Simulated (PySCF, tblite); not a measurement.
# C₅H₁₆BNSi₂: geometry, infrared bands and NMR shifts

What infrared bands and NMR shifts should C₅H₁₆BNSi₂ (`CB(C)[Si@H](N[SiH3])C1CC1`) show?

Programs: tblite 0.8.0 and PySCF 2.14.0, with density-fitted response routines of our own. Each step states its level of theory. These are calculated values for one molecule in the gas phase, unless marked as measured. Atoms are numbered from 0 throughout.

## (1) The starting structure

25 atoms, charge 0, multiplicity 1; geometry from: force field or distance geometry start.

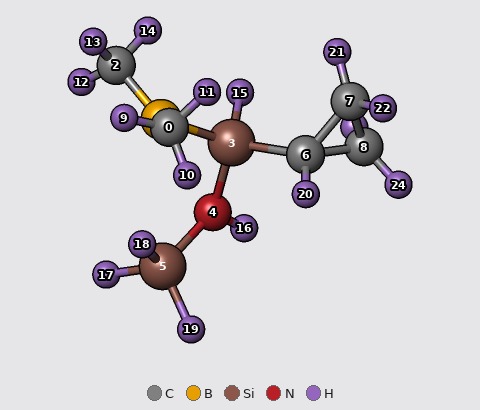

The starting geometry (carbon grey, boron amber, silicon brown, nitrogen red, hydrogen purple), atoms numbered.

## (2) Relaxing the molecule with GFN2-xTB

The job: settings as JSON, then the geometry in Å.

```
{"job": {"kind": "relax", "xc": "GFN2-xTB", "basis": "xTB"}, "charge": 0, "multiplicity": 1}
C     -1.579600    -1.043000     1.371100
B     -1.058100    -1.102700    -0.134300
C     -2.036800    -1.630900    -1.265300
Si     0.262200     0.203500    -0.676800
N      1.788600    -0.604300    -0.860100
Si     2.155800    -1.997200     0.095600
C      0.456700     1.581600     0.554700
C     -0.377000     2.821600     0.481500
C      1.027700     2.839400    -0.076800
H     -2.239700    -1.910200     1.591400
H     -0.697900    -1.010300     2.027400
H     -2.134200    -0.062900     1.439800
H     -1.608400    -2.413900    -1.881800
H     -2.982700    -1.969700    -0.795100
H     -2.277600    -0.746900    -1.882500
H     -0.149900     0.741000    -1.971100
H      2.576000    -0.051200    -1.243000
H      2.389500    -3.153500    -0.820000
H      1.045300    -2.310700     1.008400
H      3.372500    -1.845200     0.924700
H      0.838800     1.299000     1.565900
H     -1.245200     2.895000    -0.198600
H     -0.467100     3.403400     1.442500
H      1.083400     2.811200    -1.197000
H      1.846600     3.281000     0.508500
```

Command:

```bash
$ OMP_NUM_THREADS=1 python probes_run.py task.json out
```

This one command runs all jobs of the session in turn.

The log of the run:

```text
step      E/eV     max force
  0    -719.43343    1.436
  1    -719.64750    0.860
  2    -719.79395    0.643
  3    -719.84047    0.478
  4    -719.88362    0.462
  5    -719.92344    0.493
  6    -719.96501    0.637
  7    -719.99993    0.500
  8    -720.03264    0.392
  9    -720.05841    0.388
 10    -720.07779    0.268
 11    -720.09304    0.307
 12    -720.10838    0.291
 13    -720.12574    0.354
 14    -720.14095    0.276
 15    -720.15129    0.255
 16    -720.16010    0.256
 17    -720.16920    0.243
 18    -720.17630    0.179
 19    -720.18063    0.112
 20    -720.18378    0.145
 21    -720.18745    0.151
 22    -720.19156    0.150
 23    -720.19455    0.120
 24    -720.19605    0.073
 25    -720.19699    0.068
 26    -720.19794    0.074
 27    -720.19884    0.064
 28    -720.19955    0.062
 29    -720.20017    0.064
 30    -720.20088    0.063
 31    -720.20161    0.053
 32    -720.20214    0.039
 33    -720.20243    0.033
 34    -720.20265    0.035
 35    -720.20294    0.041
 36    -720.20334    0.045
 37    -720.20381    0.053
 38    -720.20427    0.041
 39    -720.20465    0.041
 40    -720.20499    0.034
 41    -720.20530    0.042
 42    -720.20561    0.052
 43    -720.20592    0.044
 44    -720.20625    0.036
 45    -720.20655    0.037
 46    -720.20683    0.040
 47    -720.20712    0.043
 48    -720.20743    0.044
 49    -720.20774    0.042
 50    -720.20802    0.033
 51    -720.20830    0.037
 52    -720.20865    0.048
 53    -720.20910    0.058
 54    -720.20968    0.072
 55    -720.21030    0.062
 56    -720.21082    0.044
 57    -720.21119    0.034
 58    -720.21146    0.029
 59    -720.21175    0.037
 60    -720.21210    0.044
 61    -720.21250    0.044
 62    -720.21287    0.041
 63    -720.21315    0.036
 64    -720.21341    0.048
 65    -720.21371    0.044
 66    -720.21407    0.044
 67    -720.21446    0.052
 68    -720.21485    0.045
 69    -720.21522    0.051
 70    -720.21558    0.047
 71    -720.21597    0.051
 72    -720.21636    0.046
 73    -720.21674    0.047
 74    -720.21717    0.052
 75    -720.21769    0.054
 76    -720.21836    0.067
 77    -720.21920    0.068
 78    -720.22015    0.069
 79    -720.22112    0.092
 80    -720.22174    0.087
 81    -720.22291    0.071
 82    -720.22395    0.053
 83    -720.22488    0.058
 84    -720.22573    0.064
 85    -720.22669    0.071
 86    -720.22762    0.066
 87    -720.22841    0.056
 88    -720.22895    0.048
 89    -720.22956    0.047
 90    -720.23017    0.048
 91    -720.23069    0.037
 92    -720.23101    0.032
 93    -720.23123    0.032
 94    -720.23140    0.022
 95    -720.23155    0.022
 96    -720.23163    0.020
 97    -720.23171    0.018
 98    -720.23180    0.017
 99    -720.23190    0.017
100    -720.23197    0.018
101    -720.23203    0.018
102    -720.23208    0.013
103    -720.23211    0.012
104    -720.23214    0.012
105    -720.23217    0.011
106    -720.23220    0.011
107    -720.23223    0.011
108    -720.23225    0.010
109    -720.23228    0.010
```

Along the way: (not every step is listed)

```
step  energy from step 0 (eV)  largest force (eV/Å)
   0                   0.0000                1.4357
   1                  -0.2141                0.8599
   2                  -0.3605                0.6426
   3                  -0.4070                0.4784
   4                  -0.4502                0.4621
   5                  -0.4900                0.4929
   6                  -0.5316                0.6373
   7                  -0.5665                0.4998
   8                  -0.5992                0.3919
  17                  -0.7358                0.2433
  26                  -0.7645                0.0738
  35                  -0.7695                0.0410
  44                  -0.7728                0.0358
  53                  -0.7757                0.0579
  62                  -0.7794                0.0412
  71                  -0.7825                0.0512
  80                  -0.7883                0.0868
  89                  -0.7961                0.0471
  98                  -0.7984                0.0173
 104                  -0.7987                0.0121
 105                  -0.7987                0.0108
 106                  -0.7988                0.0112
 107                  -0.7988                0.0114
 108                  -0.7988                0.0100
 109                  -0.7988                0.0101
```

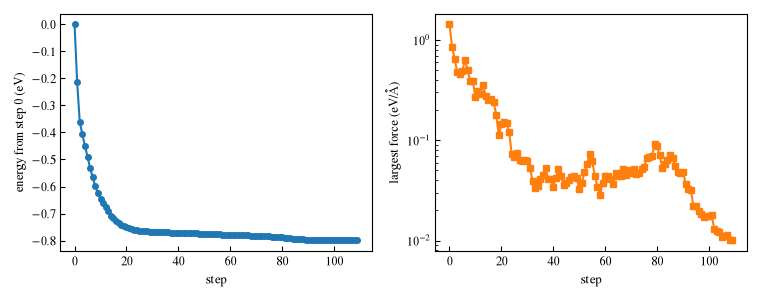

Energy and force, step by step.

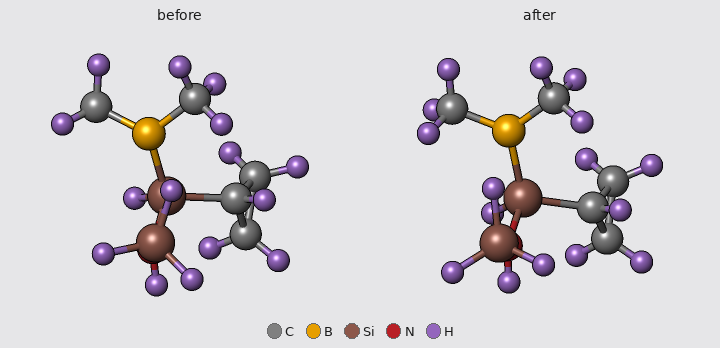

Before and after, at one scale.

Close pairs (by a distance rule), those that changed most:

```
   bond  before (Å)  after (Å)  change (Å)
 C7–H22       1.127      1.081      -0.046
 C8–H23       1.122      1.080      -0.042
 Si3–C6       1.858      1.899      +0.041
 C0–H11       1.128      1.092      -0.036
 C6–H20       1.117      1.085      -0.032
 B1–Si3       1.935      1.966      +0.032
 N4–H16       1.036      1.009      -0.027
Si5–H17       1.493      1.467      -0.026
```

The final coordinates are the input of the step that follows.

## (3) Vibrational analysis with GFN2-xTB

The job: settings as JSON, then the geometry in Å.

```
{"job": {"kind": "ir", "xc": "GFN2-xTB", "basis": "xTB"}, "charge": 0, "multiplicity": 1}
C     -1.672800    -0.906864     1.420432
B     -1.234502    -0.883385    -0.091799
C     -1.987047    -1.791694    -1.135041
Si     0.236353     0.280871    -0.681741
N      1.686062    -0.703286    -0.782948
Si     2.080020    -2.230911    -0.090508
C      0.592561     1.730363     0.492859
C     -0.328408     2.916738     0.506159
C      1.058789     3.060904    -0.024434
H     -2.271221    -1.770057     1.707627
H     -0.832033    -0.833260     2.108485
H     -2.284408    -0.021949     1.610998
H     -1.288125    -2.539958    -1.512292
H     -2.852372    -2.324482    -0.743538
H     -2.305534    -1.231501    -2.013602
H      0.149152     0.897339    -2.031339
H      2.476922    -0.226564    -1.188957
H      2.720820    -3.053742    -1.122729
H      0.814714    -2.820485     0.344779
H      2.991036    -2.096403     1.054856
H      0.993426     1.457654     1.463765
H     -1.144548     2.933330    -0.201340
H     -0.568979     3.380385     1.452020
H      1.184028     3.178403    -1.090451
H      1.775159     3.622697     0.557870
```

The log of the run:

```text
mode    cm-1     km/mol
  1     -45.5      0.69
  2     -17.3      0.10
  3      22.3      0.03
  4      41.5      1.64
  5      58.6      1.13
  6      78.1      1.45
  7      83.2      0.47
  8      91.0      0.28
  9     124.4      1.88
 10     193.6      0.52
 11     236.8      0.21
 12     243.5      1.73
 13     263.7      4.58
 14     312.6      2.41
 15     364.2      7.00
 16     406.0     49.20
 17     520.0     14.79
 18     559.6     40.67
 19     566.6     69.92
 20     622.3     15.22
 21     657.5     45.14
 22     670.1      4.38
 23     689.5    176.82
 24     729.3    321.24
 25     776.3    233.20
 26     798.4    267.88
 27     811.3      4.74
 28     824.2    257.42
 29     835.5     69.25
 30     842.1     54.01
 31     846.2     86.28
 32     884.2      3.47
 33     961.1      6.53
 34     980.0    303.80
 35    1005.3     22.78
 36    1014.0      5.79
 37    1067.6      0.54
 38    1070.4      1.01
 39    1115.7     14.71
 40    1117.2     79.59
 41    1123.2     52.44
 42    1163.3      0.22
 43    1195.7    212.55
 44    1242.9      3.79
 45    1348.4     14.50
 46    1378.8     54.72
 47    1385.9     10.06
 48    1450.1      0.28
 49    1475.3      2.56
 50    1481.1      4.74
 51    1491.2      6.01
 52    1492.5      1.71
 53    1497.4      0.46
 54    2062.9    398.92
 55    2186.1    430.84
 56    2215.8    333.46
 57    2257.8    294.23
 58    2977.3     14.18
 59    2989.6     27.86
 60    3009.6      5.80
 61    3012.2     63.54
 62    3015.1     29.23
 63    3018.4     52.72
 64    3020.7     22.47
 65    3067.9     10.92
 66    3073.7     35.88
 67    3077.6     42.46
 68    3091.7     83.69
 69    3450.5      2.43
```

The strongest bands and the atoms that carry them (share of the mass-weighted mode):

```
cm⁻¹  km/mol                                  atoms
 729   321.2  H15 24 %, Si3 23 %, N4 22 %, H18 20 %
 798   267.9           H19 51 %, H18 24 %, H17 11 %
 824   257.4           H17 34 %, H19 30 %, Si5 11 %
 980   303.8            N4 50 %, H16 22 %, Si5 13 %
2063   398.9                               H15 97 %
2186   430.8                     H19 83 %, H17 12 %
2216   333.5                     H17 84 %, H19 13 %
2258   294.2                               H18 96 %
```

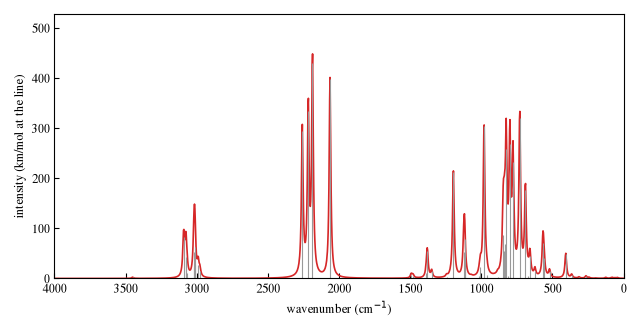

The infrared spectrum from these modes, unscaled. Lines are broadened to a width of 14 cm⁻¹ (Lorentzian).

## (4) NMR shieldings: PBE0/pcSseg-1

Settings changed since step 3:

```diff
@@ -1,2 +1,2 @@
-{"job": {"kind": "ir", "xc": "GFN2-xTB", "basis": "xTB"}, "charge": 0, "multiplicity": 1}
+{"job": {"kind": "nmr", "xc": "PBE0", "basis": "pcSseg-1"}, "charge": 0, "multiplicity": 1}
 C     -1.672800    -0.906864     1.420432
```

Method: GIAO PBE0/pcSseg-1 NMR shielding, non-relativistic, gas phase.

The log of the run:

```text
coarse grid: 20752 points
cycle   1  E = -857.9578997936  dE =  7.673e-01  |g| = 6.574e-01  |ddm| = 4.423e+00
cycle   2  E = -857.8986103293  dE =  5.929e-02  |g| = 8.329e-01  |ddm| = 1.391e+00
cycle   3  E = -858.0620839947  dE = -1.635e-01  |g| = 1.007e-01  |ddm| = 8.769e-01
cycle   4  E = -858.0640797280  dE = -1.996e-03  |g| = 3.698e-02  |ddm| = 1.276e-01
cycle   5  E = -858.0643961645  dE = -3.164e-04  |g| = 5.963e-03  |ddm| = 3.755e-02
cycle   6  E = -858.0644025156  dE = -6.351e-06  |g| = 2.606e-03  |ddm| = 8.498e-03
final grid: 188048 points
cycle   7  E = -858.1110263764  dE = -4.555e-05  |g| = 1.121e-02  |ddm| = 4.089e-02
cycle   8  E = -858.1110093701  dE =  1.701e-05  |g| = 1.404e-02  |ddm| = 2.268e-02
cycle   9  E = -858.1110579775  dE = -4.861e-05  |g| = 7.808e-04  |ddm| = 1.286e-02
cycle  10  E = -858.1110581053  dE = -1.278e-07  |g| = 2.778e-04  |ddm| = 9.544e-04
cycle  11  E = -858.1110581220  dE = -1.670e-08  |g| = 7.089e-05  |ddm| = 3.231e-04
cycle  12  E = -858.1110581230  dE = -1.009e-09  |g| = 2.803e-05  |ddm| = 1.036e-04
cycle  13  E = -858.1110581232  dE = -1.812e-10  |g| = 3.513e-06  |ddm| = 2.741e-05
converged SCF energy = -858.1110581232

GIAO shielding tensors (ppm)
atom      isotropic    diamagn.    paramagn.     s11        s22        s33       span
  0 C      161.088     254.698     -93.610    132.876    171.296    179.093     46.218
  1 B       -8.357     197.504    -205.861    -81.923    -75.161    132.013    213.937
  2 C      162.287     253.667     -91.380    133.356    172.681    180.825     47.469
  3 Si     364.346     882.515    -518.169    330.702    345.842    416.495     85.793
  4 N      261.318     325.702     -64.384    231.380    255.022    297.552     66.171
  5 Si     402.949     880.620    -477.671    364.273    375.442    469.130    104.857
  6 C      186.270     252.564     -66.294    154.803    178.900    225.107     70.304
  7 C      187.677     253.641     -65.964    162.117    181.516    219.397     57.280
  8 C      181.808     256.325     -74.517    151.980    175.967    217.478     65.498
  9 H       29.879      31.522      -1.643     26.702     28.553     34.382      7.680
 10 H       29.607      34.483      -4.875     26.090     30.175     32.558      6.468
 11 H       30.522      32.553      -2.031     25.424     30.791     35.349      9.925
 12 H       30.146      31.281      -1.136     26.678     29.289     34.471      7.793
 13 H       30.004      30.575      -0.571     26.675     29.089     34.248      7.572
 14 H       30.088      31.278      -1.189     26.043     29.586     34.636      8.593
 15 H       27.381      32.283      -4.902     23.417     27.070     31.657      8.239
 16 H       32.319      32.668      -0.349     22.711     30.772     43.473     20.762
 17 H       26.885      28.779      -1.894     23.024     24.658     32.972      9.949
 18 H       27.750      31.758      -4.007     24.043     28.791     30.417      6.374
 19 H       26.814      29.740      -2.926     22.910     24.986     32.547      9.638
 20 H       31.911      34.689      -2.778     25.734     28.837     41.161     15.428
 21 H       31.988      32.769      -0.781     26.255     29.015     40.693     14.437
 22 H       31.253      31.149       0.103     25.787     26.330     41.641     15.853
 23 H       31.540      32.570      -1.031     25.568     28.505     40.546     14.978
 24 H       31.024      30.940       0.084     25.058     26.571     41.442     16.384
```

It took 69 s on 1 thread of Arm Neoverse V1, shared host; peak memory 1.2 GiB.

Shifts follow as δ = σ(reference) − σ, with reference shieldings (ppm) from runs at the same level and on the same kind of geometry: 1H TMS 31.72, 13C TMS 186.9, 29Si TMS 349.2, 15N NH3 267.7, 11B BF3·OEt2 100.1. The references are single molecules in the gas phase, so shifts against H2O, NH3, PH3, H3PO4 or CFCl3 are not on the usual liquid scales and can be off by tens of ppm. Atoms listed in one row are averaged.

```
                      atoms                               environment  σ (ppm)  δ (ppm)  δ scaled to CDCl3
                     C0, C2                 methyl carbon bonded to B    161.7     25.2               22.7
                         C8                three-membered-ring carbon    181.8      5.1                3.1
                         C6                three-membered-ring carbon    186.3      0.7               -1.3
                         C7                three-membered-ring carbon    187.7     -0.8               -2.6
              H17, H18, H19         hydrogen on a silicon bonded to N    27.15     4.57                  –
                        H15   hydrogen on a silicon bonded to C, B, N    27.38     4.34                  –
H9, H10, H11, H12, H13, H14   hydrogen on a methyl carbon bonded to B    30.04     1.68               1.69
                        H24  hydrogen on a three-membered-ring carbon    31.02     0.69               0.76
                        H22  hydrogen on a three-membered-ring carbon    31.25     0.46               0.54
                        H23  hydrogen on a three-membered-ring carbon    31.54     0.18               0.27
                        H20  hydrogen on a three-membered-ring carbon    31.91    -0.19              -0.08
                        H21  hydrogen on a three-membered-ring carbon    31.99    -0.27              -0.15
                        H16     hydrogen on a nitrogen bonded to 2 Si    32.32    -0.60                  –
                         B1                   boron bonded to 2 C, Si     -8.4    108.4                  –
                        Si3              silicon bonded to C, B, N, H    364.3    -15.2                  –
                        Si5                  silicon bonded to N, 3 H    402.9    -53.8                  –
                         N4                nitrogen bonded to 2 Si, H    261.3      6.4                  –
```

The scaled column applies a straight-line fit of computed shieldings to shifts measured in CDCl3 (root-mean-square error 0.16 ppm for H, 1.9 ppm for C).

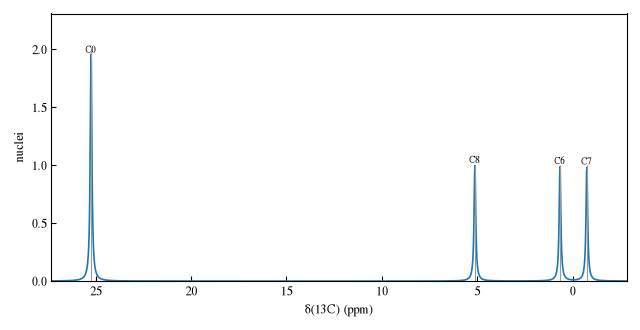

13C lines at the computed shifts, without couplings. Lines are broadened to a width of 0.10 ppm (Lorentzian).

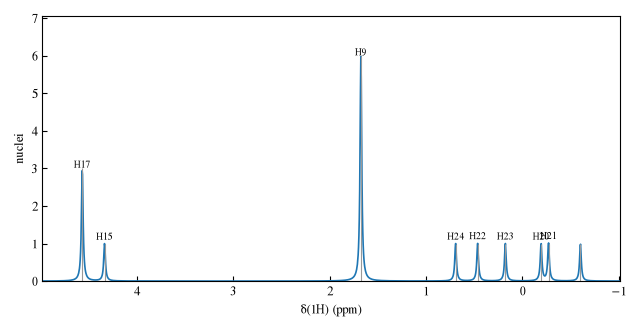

1H lines at the computed shifts, without couplings. Lines are broadened to a width of 0.02 ppm (Lorentzian).

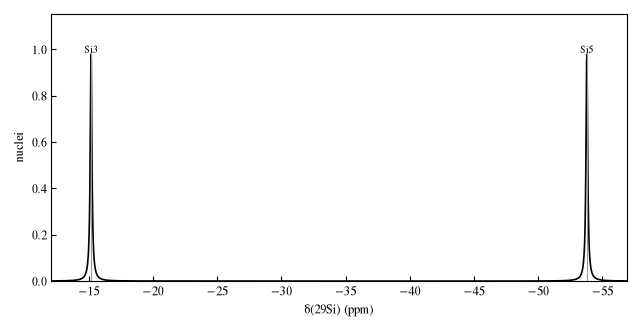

29Si lines at the computed shifts, without couplings. Lines are broadened to a width of 0.15 ppm (Lorentzian).

Charges from the same density, by scheme (e):

```
 atoms  Mulliken    IAO  Hirshfeld  ESP fit
C0, C2     -0.49  -0.56      -0.19    -0.70
    B1      0.01   0.07       0.13     0.72
   Si3      0.95   0.88       0.32     0.11
    N4     -0.84  -0.93      -0.33    -0.78
   Si5      0.61   0.76       0.35     0.54
    C6     -0.56  -0.43      -0.14    -0.17
    C7     -0.21  -0.29      -0.09    -0.37
    C8     -0.20  -0.28      -0.09    -0.28
```

Hirshfeld charges:

C0 -0.19; B1 0.13; C2 -0.19; Si3 0.32; N4 -0.33; Si5 0.35; C6 -0.14; C7 -0.09; C8 -0.09; H9 0.04; H10 0.04; H11 0.05; H12 0.05; H13 0.04; H14 0.04; H15 -0.09; H16 0.11; H17 -0.09; H18 -0.07; H19 -0.09; H20 0.04; H21 0.04; H22 0.04; H23 0.04; H24 0.05

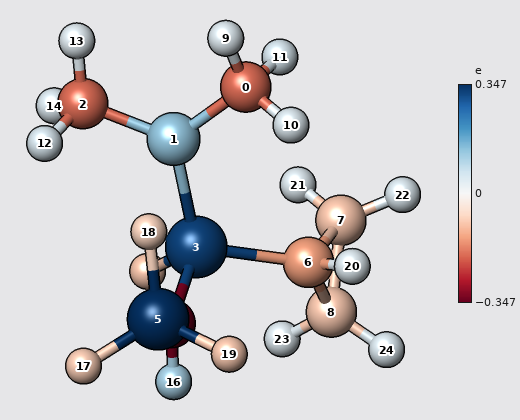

Hirshfeld charges, as colours on the atoms.

Mayer bond orders: C0–B1 1.07, B1–C2 1.06, B1–Si3 0.92, Si3–N4 0.93, N4–Si5 1.01, Si3–C6 0.82, C6–C7 0.95, C7–C8 0.98, C8–C6 0.96.

Ring of atoms C6, C7, C8: NICS(0) -45.2, NICS(1) -8.9, NICS(1)zz -23.7 ppm (means of both faces).

In rings of three or four atoms NICS is ruled by the nearby σ bonds, so it says little on aromaticity.

## (5) Summary of results

```
                                                               quantity                                                        value
                              strongest single infrared mode (GFN2-xTB)                                        2186 cm⁻¹, 431 km/mol
                                           zero-point energy (GFN2-xTB)                                               122.6 kcal/mol
13C shifts against TMS (PBE0/pcSseg-1, means over atoms taken as alike)                                     25.2, 5.1, 0.7, -0.8 ppm
 1H shifts against TMS (PBE0/pcSseg-1, means over atoms taken as alike)  4.57, 4.34, 1.68, 0.69, 0.46, 0.18, -0.19, -0.27, -0.60 ppm
                            11B shifts against BF3·OEt2 (PBE0/pcSseg-1)                                                    108.4 ppm
                                29Si shifts against TMS (PBE0/pcSseg-1)                                             -15.2, -53.8 ppm
                                 15N shifts against NH3 (PBE0/pcSseg-1)                                                      6.4 ppm
```

**Reading.** Relaxing lowered the energy by 0.799 eV in 109 steps; the close pair that moved most is C7–H22, from 1.127 to 1.081 Å. The lowest mode is imaginary (46i cm⁻¹), so the xTB geometry is not a minimum. The strongest single mode, at 2186 cm⁻¹, moves mainly H19. Unscaled tight-binding wavenumbers are off by several per cent, some by more. Its intensities can rank the bands wrongly. At PBE0/pcSseg-1: The largest span, 214 ppm, is at B1, where the paramagnetic term is -206 ppm.
